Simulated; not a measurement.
```xyz
10
charge 1, multiplicity 1
C    -1.3464   -0.0041   -0.2153
C     0.1401    0.4864   -0.1438
C     1.1819   -0.5705    0.3591
Al   -0.4487   -1.5986    0.3916
H    -1.7826   -0.0203   -1.2124
H    -2.0250    0.4698    0.4923
H     1.9421   -0.8547   -0.3662
H     1.6360   -0.3503    1.3240
H     0.1726    1.3311    0.5461
H     0.4361    0.7885   -1.1489
```

What structure does this define?

It has 10 atoms: 3 carbon, 6 hydrogen and 1 aluminium (C₃H₆Al⁺). This geometry has Cs symmetry.

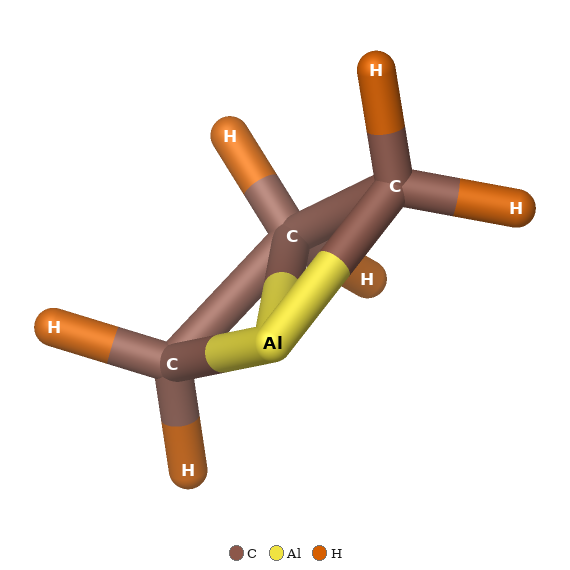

Figure made from data computed with an electronic-structure code.

Cost: the PBE0-D4/def2-TZVPP run behind this (10 atoms in its input) took 3.2 s of wall time on 2 threads of Arm Neoverse V2. The host was shared, and the program was a development build.
